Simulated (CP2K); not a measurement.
**CuOH (SMILES [Cu]O) at revPBE-D3(BJ)/TZV2P-MOLOPT-PBE-GTH (core potential)**

What is the vertical ionisation energy of CuOH at revPBE-D3(BJ)/TZV2P-MOLOPT-PBE-GTH (core potential)? 

The results are computed with CP2K 2026.2.

2 further runs of the same task are left out: 2 set aside as unsound or not needed.

## Step 1: The molecule

The species is CuOH (3 atoms), meant as a singlet with charge 0. SMILES: `[Cu]O`. The coordinates come from a PBE0-D4/def2-TZVP relaxation.

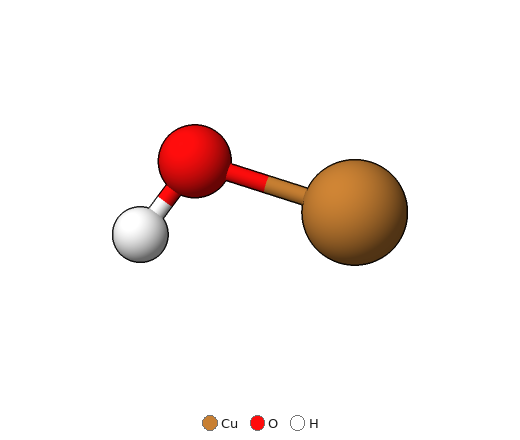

Viewed from a chosen angle; copper orange, oxygen red, hydrogen white.

## Step 2: The energy at revPBE-D3(BJ)/TZV2P-MOLOPT-PBE-GTH (core potential)

File calc.inp:

```
&FORCE_EVAL
  METHOD QS
  &DFT
    BASIS_SET_FILE_NAME BASIS_MOLOPT_UZH
    POTENTIAL_FILE_NAME POTENTIAL_UZH
    CHARGE 0
    MULTIPLICITY 1
    &QS
      METHOD GPW
      EPS_DEFAULT 1.0E-10
    &END QS
    &MGRID
      CUTOFF 400
      REL_CUTOFF 50
      NGRIDS 4
    &END MGRID
    &POISSON
      PERIODIC NONE
      POISSON_SOLVER MULTIPOLE
    &END POISSON
    &SCF
      SCF_GUESS ATOMIC
      EPS_SCF 1.0E-06
      MAX_SCF 50
      &OT ON
        MINIMIZER DIIS
        PRECONDITIONER FULL_ALL
      &END OT
      &OUTER_SCF
        EPS_SCF 1.0E-06
        MAX_SCF 10
      &END OUTER_SCF
    &END SCF
    &XC
      &XC_FUNCTIONAL
        &PBE
          PARAMETRIZATION REVPBE
        &END PBE
      &END XC_FUNCTIONAL
      &VDW_POTENTIAL
        POTENTIAL_TYPE PAIR_POTENTIAL
        &PAIR_POTENTIAL
          TYPE DFTD3(BJ)
          PARAMETER_FILE_NAME dftd3.dat
          REFERENCE_FUNCTIONAL revPBE
          R_CUTOFF 15
        &END PAIR_POTENTIAL
      &END VDW_POTENTIAL
    &END XC
    &PRINT
      &MOMENTS
        PERIODIC F
        REFERENCE COM
        MAX_MOMENT 1
      &END MOMENTS
      &MO_CUBES
        NLUMO 1
        NHOMO -1
        WRITE_CUBE F
      &END MO_CUBES
      &HIRSHFELD OFF
      &END HIRSHFELD
    &END PRINT
  &END DFT
  &SUBSYS
    &CELL
      ABC [angstrom] 8.9 7.9 7.9
      PERIODIC NONE
    &END CELL
    &COORD
      UNIT bohr
      Cu    -2.1784574     0.5390633    -1.1280720
      O      0.7802112     0.5816955     0.4913855
      H      1.3982462    -1.1207588     0.6366865
    &END COORD
    &TOPOLOGY
      &CENTER_COORDINATES
      &END CENTER_COORDINATES
    &END TOPOLOGY
    &KIND Cu
      BASIS_SET TZV2P-MOLOPT-PBE-GTH-q11
      POTENTIAL GTH-PBE-q11
    &END KIND
    &KIND O
      BASIS_SET TZV2P-MOLOPT-PBE-GTH-q6
      POTENTIAL GTH-PBE-q6
    &END KIND
    &KIND H
      BASIS_SET TZV2P-MOLOPT-PBE-GTH-q1
      POTENTIAL GTH-PBE-q1
    &END KIND
  &END SUBSYS
&END FORCE_EVAL

&GLOBAL
  PROJECT calc
  RUN_TYPE ENERGY
  PRINT_LEVEL MEDIUM
&END GLOBAL
```

On the command line:

```
OMP_NUM_THREADS=1 cp2k.psmp calc.inp > calc.out
```

The program printed:

```text
CP2K| version string:                                       CP2K version 2026.2
[...]
 GLOBAL| Method name                                                        CP2K
[...]
 GLOBAL| Run type                                                         ENERGY
[...]
 DFT| Spin restricted Kohn-Sham (RKS) calculation                            RKS
 DFT| Multiplicity                                                             1
[...]
 DFT| Charge                                                                   0
[...]
 FUNCTIONAL| PBE:
[...]
 QS| Method:                                                                 GPW
[...]
 QS| Density cutoff [a.u.]:                                                200.0
[...]
 QS| Relative density cutoff [a.u.]:                                        25.0
[...]
                             - Atoms:                                          3
[...]
                             - Spherical basis functions:                     84
[...]
 Number of electrons:                                                         18
[...]
     1 OT DIIS     0.15E+00    0.6     0.12021146       -63.3696726677 -6.34E+01
[...]
    33 OT DIIS     0.15E+00    0.6     0.00000075       -64.3646330952 -1.31E-10
  *** SCF run converged in    33 steps ***
[...]
  Overlap energy of the core charge distribution:               0.00000016080777
  Self energy of the core charge distribution:               -107.61622373785647
  Core Hamiltonian energy:                                     34.65750120403795
  Hartree energy:                                              20.18448084416529
  Exchange-correlation energy:                                -11.58804443070149
  Dispersion energy:                                           -0.00234713563263
  Total energy:                                               -64.36463309517957
[...]
                     Mulliken Population Analysis
 #  Atom  Element  Kind  Atomic population                           Net charge
       1     Cu       1         10.640589                              0.359411
       2     O        2          6.467170                             -0.467170
       3     H        3          0.892241                              0.107759
 # Total charge                             18.000000                  0.000000
[...]
  Dipole moment [Debye]
    X= -0.2512426E+01 Y= -0.9537910E+00 Z= -0.1505353E+01  Total=      3.0802746
[...]
 WARNING : did not converge in ot_eigensolver
 number of iterations          299  exceeded maximum
 current gradient / target gradient   2.2278911634476448E-004  /    1.0000000000000001E-005
[...]
 HOMO - LUMO gap [eV] :    1.665599
 ENERGY| Total FORCE_EVAL ( QS ) energy [hartree]            -64.364633095179570
[...]
```

Wall time 23 s (1 thread of Arm Neoverse V1, shared host); peak memory 0.5 GiB.

## Step 3: The doublet cation

File molecule.xyz:

```xyz
3

Cu    -1.152790     0.285260    -0.596950
O      0.412870     0.307820     0.260030
H      0.739920    -0.593080     0.336920
```

File gas.inp:

```
&GLOBAL
  PROJECT gas
  RUN_TYPE ENERGY
  PRINT_LEVEL MEDIUM
&END GLOBAL

&FORCE_EVAL
  METHOD Quickstep
  &DFT
    BASIS_SET_FILE_NAME BASIS_MOLOPT_UZH
    POTENTIAL_FILE_NAME POTENTIAL_UZH
    CHARGE 1
    MULTIPLICITY 2
    UKS T
    &QS
      METHOD GPW
      EPS_DEFAULT 1.0E-10
    &END QS
    &MGRID
      CUTOFF 400
      REL_CUTOFF 50
      NGRIDS 4
    &END MGRID
    &POISSON
      PERIODIC NONE
      POISSON_SOLVER MULTIPOLE
    &END POISSON
    &SCF
      SCF_GUESS ATOMIC
      EPS_SCF 1.0E-06
      MAX_SCF 30
      &OT ON
        MINIMIZER CG
        PRECONDITIONER FULL_ALL
      &END OT
      &OUTER_SCF
        EPS_SCF 1.0E-06
        MAX_SCF 5
      &END OUTER_SCF
    &END SCF
    &XC
      &XC_FUNCTIONAL
        &PBE
          PARAMETRIZATION REVPBE
        &END PBE
      &END XC_FUNCTIONAL
      &VDW_POTENTIAL
        POTENTIAL_TYPE PAIR_POTENTIAL
        &PAIR_POTENTIAL
          TYPE DFTD3(BJ)
          PARAMETER_FILE_NAME dftd3.dat
          REFERENCE_FUNCTIONAL revPBE
          R_CUTOFF 15
        &END PAIR_POTENTIAL
      &END VDW_POTENTIAL
    &END XC
    &PRINT
      &MOMENTS
        PERIODIC F
        REFERENCE COM
        MAX_MOMENT 1
      &END MOMENTS
      &MO_CUBES
        NLUMO 5
        NHOMO -1
        WRITE_CUBE F
      &END MO_CUBES
      &HIRSHFELD OFF
      &END HIRSHFELD
    &END PRINT
  &END DFT
  &SUBSYS
    &CELL
      ABC [angstrom] 8.9 7.9 7.9
      PERIODIC NONE
    &END CELL
    &TOPOLOGY
      COORD_FILE_NAME molecule.xyz
      COORD_FILE_FORMAT XYZ
      &CENTER_COORDINATES
      &END CENTER_COORDINATES
    &END TOPOLOGY
    &KIND Cu
      BASIS_SET TZV2P-MOLOPT-PBE-GTH-q11
      POTENTIAL GTH-PBE-q11
    &END KIND
    &KIND O
      BASIS_SET TZV2P-MOLOPT-PBE-GTH-q6
      POTENTIAL GTH-PBE-q6
    &END KIND
    &KIND H
      BASIS_SET TZV2P-MOLOPT-PBE-GTH-q1
      POTENTIAL GTH-PBE-q1
    &END KIND
  &END SUBSYS
&END FORCE_EVAL
```

On the command line:

```
OMP_NUM_THREADS=1 cp2k.psmp -i gas.inp -o gas.out
```

The program printed, cut to the lines that bear on the results:

```text
CP2K| version string:                                       CP2K version 2026.2
[...]
 GLOBAL| Method name                                                        CP2K
[...]
 GLOBAL| Run type                                                         ENERGY
[...]
 DFT| Spin unrestricted (spin-polarized) Kohn-Sham calculation               UKS
 DFT| Multiplicity                                                             2
[...]
 DFT| Charge                                                                   1
[...]
 FUNCTIONAL| PBE:
[...]
 QS| Method:                                                                 GPW
[...]
 QS| Density cutoff [a.u.]:                                                200.0
[...]
 QS| Relative density cutoff [a.u.]:                                        25.0
[...]
                             - Atoms:                                          3
[...]
                             - Spherical basis functions:                     84
[...]
 Number of electrons:                                                          9
[...]
     1 OT CG       0.15E+00    1.0     0.06752261       -62.8859949025 -6.29E+01
[...]
    24 OT CG       0.34E+00    1.0     0.00000091       -64.0325610617 -5.03E-10
  *** SCF run converged in    24 steps ***
[...]
  Overlap energy of the core charge distribution:               0.00000016080777
  Self energy of the core charge distribution:               -107.61622373785647
  Core Hamiltonian energy:                                     34.32614404177093
  Hartree energy:                                              20.55875236006966
  Exchange-correlation energy:                                -11.29888675085776
  Dispersion energy:                                           -0.00234713563491
  Total energy:                                               -64.03256106170078
[...]
                     Mulliken Population Analysis
 #  Atom  Element  Kind  Atomic population (alpha,beta) Net charge  Spin moment
       1     Cu       1         5.211124     4.788589     1.000288     0.422535
       2     O        2         3.371657     2.798638    -0.170295     0.573020
       3     H        3         0.417219     0.412774     0.170007     0.004445
[...]
  Dipole moment [Debye]
    X= -0.1313994E+01 Y= -0.1397849E+01 Z= -0.8818602E+00  Total=      2.1114544
[...]
 HOMO - LUMO gap [eV] :    1.115452
 ENERGY| Total FORCE_EVAL ( QS ) energy [hartree]            -64.032561061700775
[...]
```

It took 92 s on 1 thread of Arm Neoverse V1, shared host; peak memory 0.61 GiB.

## Step 4: Results

Level: revPBE-D3(BJ)/TZV2P-MOLOPT-PBE-GTH (core potential).

```
                                          quantity         value
                        singlet CuOH: total energy  -64.36463 Eh
                       singlet CuOH: dipole moment        3.08 D
                         singlet CuOH: HOMO energy      -5.23 eV
                         singlet CuOH: LUMO energy      -3.57 eV
                       singlet CuOH: HOMO–LUMO gap       1.67 eV
                   singlet CuOH: dispersion energy  -6.16 kJ/mol
                      doublet cation: total energy  -64.03256 Eh
doublet cation: HOMO energy (highest over α and β)     -14.13 eV
 doublet cation: LUMO energy (lowest over α and β)     -13.01 eV
                 doublet cation: dispersion energy  -6.16 kJ/mol
                              doublet cation: ⟨S²⟩         0.760
vertical ionisation energy (to the doublet cation)      9.036 eV
```

In words: The vertical ionisation energy comes to 9.04 eV (208 kcal/mol). −ε(HOMO) before ionisation, 5.23 eV, is 3.80 eV below this ionisation energy.
